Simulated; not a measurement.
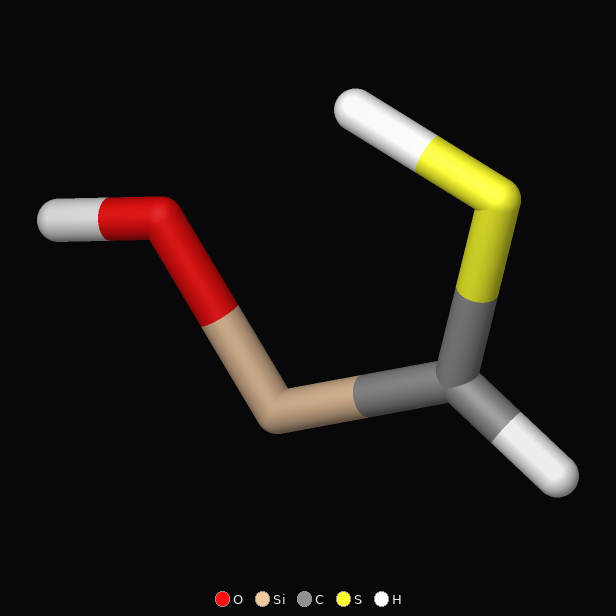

The picture comes from a calculation with the program.

The picture shows a molecular structure as a stick model.

The species has charge −1 and is a spin singlet.

### Give the formula.

CH3OSSi(-), 7 atoms: 1 carbon, 3 hydrogen, 1 oxygen, 1 sulfur and 1 silicon.

### How many sets of symmetry-equivalent atoms are there?

7: 1 O, 1 Si, 1 C, 1 S, 1 H, 1 H, 1 H.

### What is the point group of this geometry?

Cs.

Time and hardware: a run of the calculation behind this (7 atoms in its input) took 54 s of wall time on 2 threads of Intel Xeon Platinum 8259CL. The host was shared with other jobs. The program was a development build.
